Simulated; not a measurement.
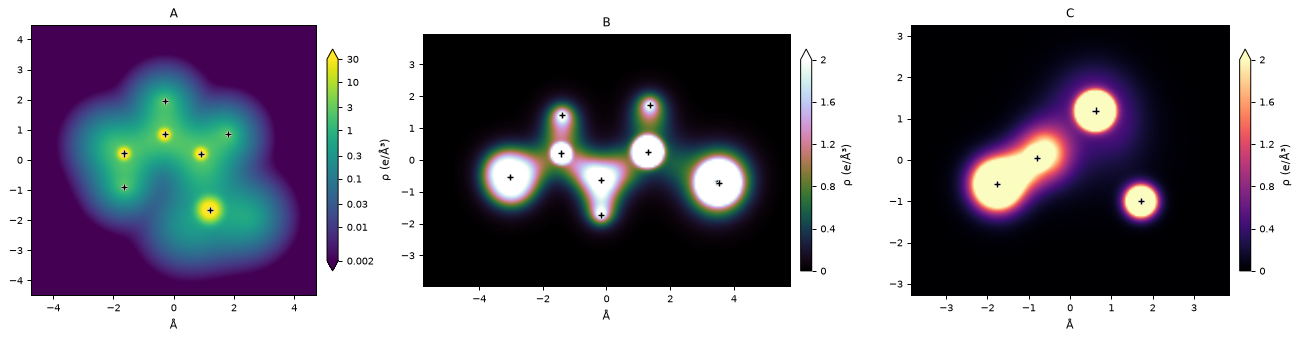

The electron density of 3 systems, each on a plane through atoms (crosses mark nuclei in the plane).

These are results of isolated molecule in a Gaussian basis; Kohn-Sham density functional theory, functional PBE0, not measurements.

System 1: C₃H₈LiSi (charge +1), the plane of atoms C1, C2 and H7. Geometry: PBE-D3(BJ)/def2-SVP.

```yaml
atoms:
  - { symbol: C, position_ang: [0.3173, 1.5745, -1.0074] }
  - { symbol: C, position_ang: [1.3829, 0.7243, -1.1191] }
  - { symbol: C, position_ang: [1.4096, -0.7355, -0.8052] }
  - { symbol: Li, position_ang: [-0.6327, 0.6880, -2.8244] }
  - { symbol: Si, position_ang: [-1.4072, 1.1438, -0.3337] }
  - { symbol: H, position_ang: [0.5136, 2.6445, -1.2167] }
  - { symbol: H, position_ang: [2.3504, 1.1531, -1.4465] }
  - { symbol: H, position_ang: [1.8578, -1.3246, -1.6338] }
  - { symbol: H, position_ang: [0.4221, -1.1616, -0.5356] }
  - { symbol: H, position_ang: [2.0907, -0.9047, 0.0587] }
  - { symbol: H, position_ang: [-1.4146, 0.0889, 0.7234] }
  - { symbol: H, position_ang: [-2.1662, 2.3845, -0.0035] }
  - { symbol: H, position_ang: [-2.1057, 0.5201, -1.5632] }
```

System 2: CHLiOSi (SMILES [Li][SiH]=C=O), the plane of atoms C1, Si4 and Li2. Geometry: B3LYP-D3(BJ)/def2-SVP.

```yaml
atoms:
  - { symbol: C, position_ang: [0.7343, 0.4939, 0.4679] }
  - { symbol: Li, position_ang: [-1.9222, 0.6637, 1.0398] }
  - { symbol: O, position_ang: [1.4664, -0.2592, 0.9743] }
  - { symbol: Si, position_ang: [-0.2138, 1.8638, -0.2686] }
  - { symbol: H, position_ang: [-0.5745, 0.8623, -1.3788] }
```

System 3: CH₃BClISi (SMILES ClB/C=[SiH]/I), the molecular plane. Geometry: B3LYP-D3(BJ)/def2-SVP; core potentials replace the inner electrons of I.

```xyz
8

C     2.2690   -0.7690    1.2019
B     2.6778   -1.9760    0.3878
Cl    2.3263   -3.6277    0.9350
I     2.2113    2.9122    1.5074
Si    2.6921    0.7510    0.5120
H     3.2582   -1.8779   -0.6657
H     1.7430   -0.8372    2.1581
H     3.4018    0.9047   -0.7760
```

### Match each panel to its system.

Panel A is system 1, C₃H₈LiSi: the plane holds C, Si and H. C–C (1.37 Å): ρ at the midpoint is about 2.2 e/Å³. Panel B is system 3, CH₃BClISi: the plane holds C, B, Cl, I, Si and H. C–B (1.51 Å): ρ at the midpoint is about 1.5 e/Å³. Panel C is system 2, CHLiOSi: the plane holds C, Li, O and Si. C–O (1.17 Å): ρ is about 3.8 e/Å³ halfway.

Timing: 3 timed runs behind this (inputs of 5 to 13 atoms) took 2.5 to 23 s of wall time each, on 1 to 2 threads of Arm Neoverse N1 or Intel Xeon 6975P-C (Granite Rapids). Launch command of the longest: `dft run input.yaml --threads 2 --pin off --max-ram 4350MiB --events-out events.jsonl --progress --plain --runs-dir runs`. The hosts were shared, so the times are rough. The program was a development build.
